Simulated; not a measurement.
# Dielectric function and optical constants of NbP

What colour and refractive index does NbP have at this level of theory?

Main program and level: unnamed code; DFT, PBE, plane-wave PAW, default files, scalar-relativistic, independent-particle optical response without local fields.

### 1. Starting point

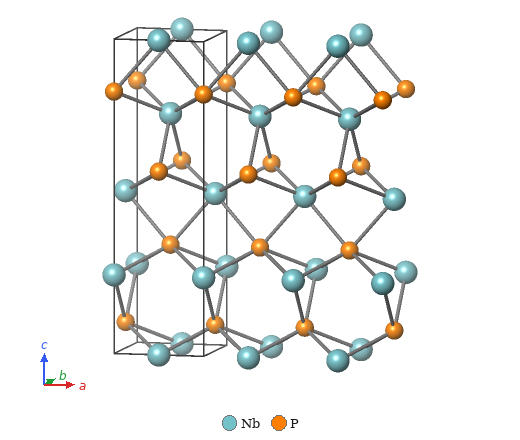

Start, viewed slightly off an axis; niobium teal, phosphorus orange. 3×1×1 cells are drawn. This picture shows the conventional cell, with its axes. Some periodic images of atoms are drawn too.

### 2. Ground state and bands

First the ground state: is it a metal or has it a gap?

This step: DFT, PBE, plane-wave PAW, default files, scalar-relativistic, ground state.

File input.yaml:

```yaml
crystal:
  lattice:
    - [-1.6749232544, 1.6749232544, 5.7401081759]
    - [1.6749232544, -1.6749232544, 5.7401081759]
    - [1.6749232544, 1.6749232544, -5.7401081759]
  atoms:
    - { symbol: Nb, position: [0.2498808, 0.7498808, 0.5] }
    - { symbol: Nb, position: [0.4998808, 0.4998808, 0.0] }
    - { symbol: P, position: [0.83274777, 0.33274777, 0.5] }
    - { symbol: P, position: [0.08274777, 0.08274777, 0.0] }
kpoints:
  mp_grid: { grid: [9, 9, 9] }
  band_path:
    path:
      - [[0.0, 0.0, 0.0], [-0.5, 0.5, 0.0], [-0.5, 0.5, -0.04257157], [-0.27128579, 0.27128579, -0.27128579], [0.0, 0.0, 0.0], [0.5, 0.5, -0.5], [0.27128579, 0.72871421, -0.72871421], [0.0, 0.5, -0.5], [-0.25, 0.75, -0.25], [0.04257157, 0.95742843, -0.5], [0.5, 0.5, -0.5]]
      - [[-0.5, 0.5, 0.0], [-0.25, 0.75, -0.25]]
    npoints: 5
scf:
  occupations: { method: fermi_dirac, width: 0.05 }
  n_extra_bands: 8
hamiltonian:
  xc: pbe
  pseudopotentials: { kind: paw }
output:
  forces: true
  stress: true
  populations: true
  write_bands: true
  write_density: true
  write_potential: true
  elf: true
  volumetric_format: npy
```

Run with:

```
$ dft run input.yaml --threads 4 --pin off --max-ram 8192MiB --backend cpu --events-out ev --progress --plain --runs-dir out
```

Numbers of over 12 decimals in the logs are rounded to 6 here.

The program printed:

```text
basis.fft_grid_basis auto: the FFT boxes are laid along the combinations [[1, -1, 0], [0, 1, 0], [1, 0, 1]] of the cell's own vectors, 4.737, 6.210 and 3.350 Å long. The dense box has 32×45×24 points. Along the cell's own vectors, as sized, it would have 45×45×45, 2.64 times as many. Of the 8 symmetry operations that the crystal satisfies within crystal.symmetry.tolerance (time reversal apart; of a slab, those that k [...]
scf.n_extra_bands = 8 over 18 filled bands (N_el = 36.0): the run solves 26 bands
Engine: dft, x86_64-unknown-linux-gnu
Pseudopotentials: kind: paw
Pseudopotential: Nb, paw, valence charge 13, recommended cutoff 420 eV (normal), Nb.paw
Pseudopotential: P, paw, valence charge 5, recommended cutoff 420 eV (normal), P.paw
Functional definition: PBE
  parameter kappa = 0.804
  parameter beta = 0.066725
  exchange = pbe_x(kappa = kappa, mu = beta*pi^2/3)
  correlation = pbe_c(beta = beta)
Crystal: 4 atoms, lattice volume = 64.412 Å³
Basis set: ecut = 420 eV, 1231 PW (Γ), FFT grids on a1−a2, a2, a1+a3, exchange–correlation on 64×90×48 points (8 copies of the dense FFT grid, shifted against one another)
Bands: 26, of which v1, the nominal top of the filled ones, is band 18 counted from 1 (17 counted from 0)
Symmetry: 8 space group operations
Space group: I41md (ITA 109), of the structure as read, at distance tolerance 4.0e-5 Å
k-points: 75 of 729 (time reversal used)
Non-local potential: Nb, projectors of the file, l = 0: 3, l = 1: 2, l = 2: 2, l = 3: 1
Non-local potential: P, projectors of the file, l = 0: 2, l = 1: 2, l = 2: 2
PAW form: soft (Blöchl's): semilocal exchange-correlation on the pseudo side does not see the compensation charge
PAW one-centre angular grid: Nb, 590 points (default); XC on 64 Gauss nodes
PAW one-centre angular grid: P, 110 points (default); XC on 64 Gauss nodes
Initial density: superposition of atomic densities (neutral atoms: chi_scale 0, normalization atom), corrected by the library's trained network
Initial wavefunctions: pseudopotential atomic-orbital guess
Functional: x = pbe(κ = 0.804, μ = 0.219515), c = pbe(β = 0.066725)
SCF iter   1: F=—  HF=-10620.063708 eV  |F-HF|=—  |Δ(HF+E_count)|=         —  Δρ=8.08e-3  dr2=3.02e-2  ethr=1.77e-3  ⟨swp⟩=5.9  Hψ=9543  notcnv=0
preconditioner: auto → Kerker (q_TF=auto, 2.476 Å⁻¹)  [metal: Δε(μ)=0.043 eV  Ē_g=7.759 eV  σ=0.050 eV  W_gap=0.21  n_scr=12 (ndim 8)  ℏωp=20.7 eV  f_vac=0.000  D(μ)=0.83/eV (n_scr^D=2)]
SCF iter   2: F=—  HF=-10620.062976 eV  |F-HF|=—  |Δ(HF+E_count)|=   7.33e-4  Δρ=4.69e-3  dr2=1.01e-2  ethr=8.38e-5  ⟨swp⟩=1.3  Hψ=2578  notcnv=0  defer=47
SCF iter   3: F=—  HF=-10620.062999 eV  |F-HF|=—  |Δ(HF+E_count)|=   2.33e-5  Δρ=4.93e-4  dr2=1.22e-4  ethr=2.81e-5  ⟨swp⟩=2.2  Hψ=2477  notcnv=0  defer=47
SCF iter   4: F=—  HF=-10620.063004 eV  |F-HF|=—  |Δ(HF+E_count)|=   5.56e-6  Δρ=9.09e-5  dr2=4.30e-6  ethr=3.39e-7  ⟨swp⟩=2.8  Hψ=3153  notcnv=0  defer=47
SCF iter   5: F=—  HF=-10620.063002 eV  |F-HF|=—  |Δ(HF+E_count)|=   2.35e-6  Δρ=1.77e-5  dr2=2.40e-7  ethr=1.19e-8  ⟨swp⟩=2.1  Hψ=2670  notcnv=0  defer=47
SCF iter   6: F=-10620.063002 eV  HF=-10620.063002 eV  |F-HF|=2.82e-10  |Δ(HF+E_count)|=   9.16e-9  Δρ=4.51e-6  dr2=1.40e-8  ethr=2.78e-10  ⟨swp⟩=11.7  Hψ=12129  notcnv=0
SCF 1 converged in 6 iterations: F = -10620.063002 eV  dr2 = 1.40e-8
  greatest PAW one-centre occupation: 0.998 electrons in one spin orbital (limit 2), on the Nb atom at site 0 (counted from 0), in its partial waves of l = 0
NSCF: frozen V_eff on 57 k-points
SCF converged after 6 iterations
Free energy (F): -10620.063002 eV
Harris-Foulkes:  -10620.063002 eV  (|F-HF|=2.82e-10)
Internal energy: -10620.055935 eV  (E = F + TS)
E sigma→0 (E₀):  -10620.059468 eV
Entropy (-TS):   -0.007067 eV (-1.767 meV/atom)
Fermi energy:    14.871341 eV
--- Per-component energies (eV) ---
  E_band       = -147.476896
  E_kinetic    = 933.303477
  E_local      = -1727.537344  (includes V_loc(G=0)·N_el)
  E_nonlocal   = 304.736555
  E_hartree    = 561.390161
  E_xc         = -477.273644
  E_vxc        = -551.841557  (∫ρ·V_xc dr)
  E_paw        = -7284.821565  (= ΣΔE_a)
  E_vpaw       = -228.915981  (= ΣTr[D̂ρ^β])
  E_aug_tail   = 0.000022  (compensation charges beyond the density's cutoff)
  E_ewald      = -2929.853596
  E_smearing   = -0.007067  (= −TS)
  E_closure    = -0.000000  (closes the sum)
  Σ components = -10620.063002   (vs F -10620.063002, Δ=0.00e0)
--- Forces (eV/Å), atoms counted from 1 ---
  atom   1  Nb     0.00000000    -0.00000000     0.01043361
  atom   2  Nb    -0.00000000    -0.00000000     0.01043361
  atom   3  P      0.00000000    -0.00000000    -0.01043306
  atom   4  P     -0.00000000    -0.00000000    -0.01043306
  max |Σ_I F_I| component: 1.10e-6 eV/Å
--- Stress (GPa, compression-positive) ---
       -0.978155       0.000000      -0.000000
        0.000000      -0.978155       0.000000
       -0.000000      -0.000000      -1.204027
  P = ⅓ Tr σ = -1.0534 GPa (-10.534 kbar)
--- Band table (eV; the first three rows and the last of 75) ---
  k-point 0: bands = [... 14 lower, 12.7289, 13.1458, 13.4990, 13.4990, 15.6851, 16.4470, 17.4977, 17.9839, ... 4 higher]
  k-point 1: bands = [... 14 lower, 12.4115, 13.0068, 13.6851, 13.8085, 15.2691, 15.7528, 17.4185, 17.5925, ... 4 higher]
  k-point 2: bands = [... 14 lower, 11.8420, 13.0450, 14.1014, 14.2526, 14.9415, 15.6819, 16.8379, 18.0387, ... 4 higher]
  k-point 74: bands = [... 14 lower, 12.2014, 12.7610, 13.7488, 14.5106, 15.6056, 16.6859, 16.7542, 17.2390, ... 4 higher]
--- Löwdin populations: 4 sites ---
  site symbol       q [e]
     0     Nb     12.9024
     1     Nb     12.9024
     2      P      4.9674
     3      P      4.9674
  spilling = 0.007237 (of n_electrons = 36.000000)
```

Run time: 3.6 s. Hardware: 4 threads of Intel Xeon 6975P-C (Granite Rapids), shared host; peak memory 0.62 GiB; 10 s of CPU time.

This step gave:

| Property | Result |
| --- | --- |
| free energy | -10620.0630 eV |
| Fermi energy | 14.87 eV |
| electrons | 36 |
| symmetry operations | 8 |
| pressure | -1.053 GPa |
| volume | 64.41 Å³ |
| gap on the path | 0 eV |

There are states at the Fermi level within the smearing, so the occupations stay smeared and the carriers get a Drude term. The cell is left with a pressure of -1.1 GPa and forces up to 0.01 eV/Å, as it stands unrelaxed at this level.

Electronic bands along the path, in eV, zero at the Fermi level; # counts the bands kept:

```csv
point,#7,#8,#9,#10,#11,#12,#13,#14
Γ,-2.14,-1.73,-1.37,-1.37,0.81,1.58,2.63,3.11
X,-2.86,-2.86,-0.44,-0.44,2.94,2.94,3.03,3.03
Y,-2.84,-2.84,-0.49,-0.49,2.73,2.73,3.10,3.10
S,-2.30,-2.20,-1.47,-0.16,0.11,1.60,2.36,2.65
Γ,-2.14,-1.73,-1.37,-1.37,0.81,1.58,2.63,3.11
Z,-2.67,-2.67,-0.54,-0.54,1.17,1.17,2.28,2.28
S1,-2.30,-2.20,-1.47,-0.16,0.11,1.60,2.36,2.65
N,-2.32,-1.89,-1.52,-0.14,0.06,1.29,2.42,2.61
P,-2.91,-2.91,-0.42,-0.42,2.95,2.95,3.01,3.01
Y1,-2.84,-2.84,-0.49,-0.49,2.73,2.73,3.10,3.10
Z,-2.67,-2.67,-0.54,-0.54,1.17,1.17,2.28,2.28
jump to X,-2.86,-2.86,-0.44,-0.44,2.94,2.94,3.03,3.03
P,-2.91,-2.91,-0.42,-0.42,2.95,2.95,3.01,3.01
```

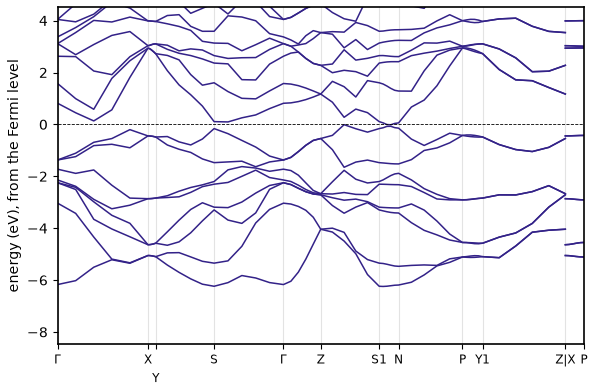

Electronic bands along the path.

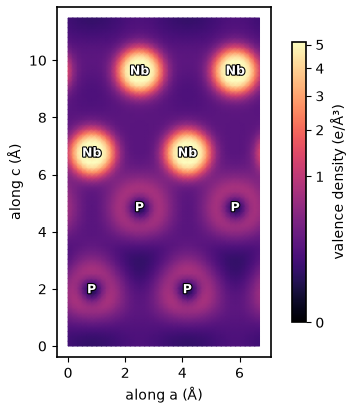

Valence density in the ac plane of the conventional cell at fractional y = 0.000, with atoms of Nb and P within 0.2 Å of it. It is the smooth field of the valence electrons, not physical close to the nuclei. The map starts off the cell's origin, so that atoms lie inside it. The colour scale is stretched toward low values.

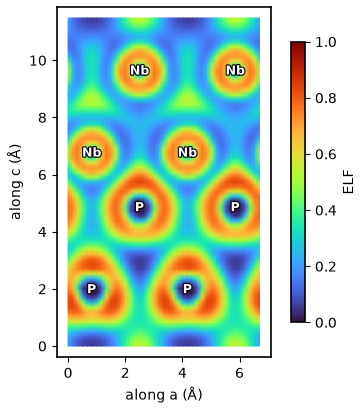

ELF in the ac plane of the conventional cell at fractional y = 0.000, with atoms of Nb and P within 0.2 Å of it. It is the smooth field of the valence electrons, not physical close to the nuclei. The map starts off the cell's origin, so that atoms lie inside it.

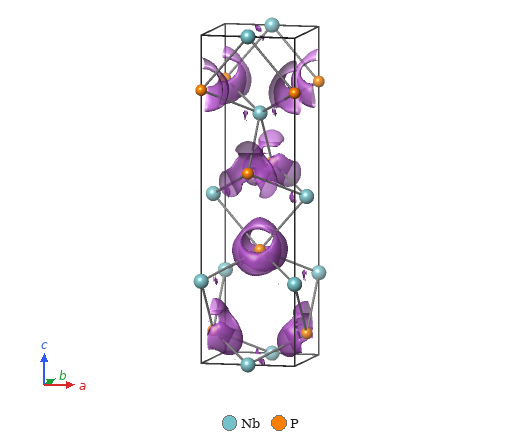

Surface of ELF = 0.76.

### 3. Spectrum

The spectrum is a sum over vertical transitions between filled and empty bands at the fixed density, so many empty bands are needed.

This step: DFT, PBE, plane-wave PAW, default files, scalar-relativistic, independent-particle optical response without local fields.

input.yaml, the sections that differ from step 2:

```yaml
kpoints:
  mp_grid: { grid: [12, 12, 12] }
scf:
  occupations: { method: fermi_dirac, width: 0.05 }
output:
  optics:
    e_range: [0, 20]
    de: 0.05
    sigma: 0.1
    drude_damping: 0.1
    nscf_kmesh: { grid: [14, 14, 14] }
    bands: { spectra_wanted_up_to: 20 }
# crystal, hamiltonian: as in step 2
```

The program printed:

```text
[...]
Crystal: 4 atoms, lattice volume = 64.412 Å³
Basis set: ecut = 420 eV, 1231 PW (Γ), FFT grids on a1+a3, a2+a3, a3
Bands: 22, of which v1, the nominal top of the filled ones, is band 18 counted from 1 (17 counted from 0)
Symmetry: 8 space group operations
[...]
k-points: 163 of 1728 (time reversal used)
[...]
SCF iter   1: F=—  HF=-10620.069587 eV  |F-HF|=—  |Δ(HF+E_count)|=         —  Δρ=8.12e-3  dr2=3.05e-2  ethr=1.77e-3  ⟨swp⟩=6.0  Hψ=18128  notcnv=0
[...]
SCF iter   9: F=-10620.068801 eV  HF=-10620.068801 eV  |F-HF|=0.00e0  |Δ(HF+E_count)|=  5.46e-12  Δρ=3.89e-8  dr2=1.37e-12  ethr=1.00e-12  ⟨swp⟩=2.0  Hψ=7177  notcnv=0
SCF 1 converged in 9 iterations: F = -10620.068801 eV  dr2 = 1.37e-12
[...]
NSCF: frozen V_eff on 244 k-points
output.optics: what the bands over the 55 summed would add to eps1, eps2 and the energy-loss function is held between a lower and an upper bound (10 Lanczos steps). eps1, eps2 and their loss function (loss_summed_bands) are given on every row as the summed bands alone make them. Along an axis, on a row where the two bounds hold the loss function to about 1 % of the greater of itself and 0.5 % of |1/eps|, its cell (loss_completed) is given, with the completed eps1 and eps2 that it is formed of (a cell that is left empty reads nan in the table and null in the record). The two bounds hold it so along every axis on all 400 rows up to 20.000 eV. [rest of the remark cut]
SCF converged after 9 iterations
Free energy (F): -10620.068801 eV
[...]
Internal energy: -10620.063350 eV  (E = F + TS)
E sigma→0 (E₀):  -10620.066076 eV
Entropy (-TS):   -0.005451 eV (-1.363 meV/atom)
Fermi energy:    14.848866 eV
[...]
--- Band table (eV; the first three rows and the last of 163) ---
  k-point 0: bands = [... 14 lower, 12.7294, 13.1454, 13.4988, 13.4988, 15.6855, 16.4475, 17.4969, 17.9838]
  k-point 1: bands = [... 14 lower, 12.5778, 12.9689, 13.5582, 13.6938, 15.4060, 16.0224, 17.5164, 17.5808]
  k-point 2: bands = [... 14 lower, 12.1731, 13.1268, 13.9575, 14.0432, 15.2245, 15.2341, 17.1011, 17.8087]
  k-point 162: bands = [... 14 lower, 12.2007, 12.2007, 14.3269, 14.3269, 16.0416, 16.0416, 17.1464, 17.1464]
```

The job ended after 3.9 min (4 threads; peak memory 2.9 GiB; 15 min of CPU time).

This step gave:

| Property | Result |
| --- | --- |
| main peak of the optical conductivity above 1 eV, first axis | 6.170 eV |
| Drude plasma energy, first axis | 1.704 eV |
| bands summed | 55 |
| spectra valid up to | 26.62 eV |
| program's estimate of the k-sum error in Im epsilon | 0.02 % |
| electrons in the f-sum | 29.85 |

The Im ε has structure finer than the step of the table below, so its rows give means over 2 eV, whole bins alone (the curve runs from 0.3 to 20 eV). Peaks (eV: height): E ∥ z 0.9: 25.2, 1.6: 26.6, 4.0: 16.5, 5.7: 16.6, 6.7: 14.0.

Table of Im ε by photon energy; means over each step:

```csv
photon energy (eV),E ∥ x or y,E ∥ z
2,21.1,22.2
4,15.2,14.5
6,13.5,13.6
8,6.72,5.85
10,3.89,4.07
12,2.14,2.55
14,1.10,1.17
16,0.457,0.519
18,0.267,0.320
```

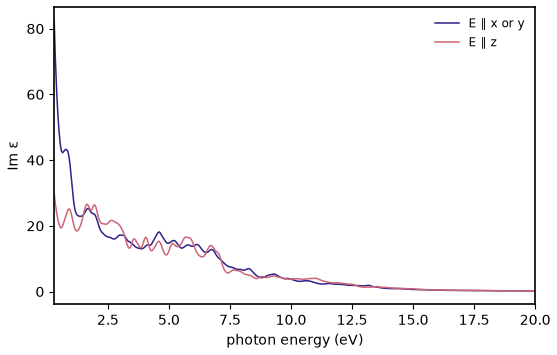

Im ε against photon energy.

[end of part 1 of 2]

[Logs are printed without paths, hosts, clocks, repeated set-up lines and the standing remarks that a program may print on its own settings, such as how far it seeks lower states.]

[Hosts, paths, dates, database ids (printed as entryN), source tags and the programs' standing remarks are cut or masked in the printed files.]
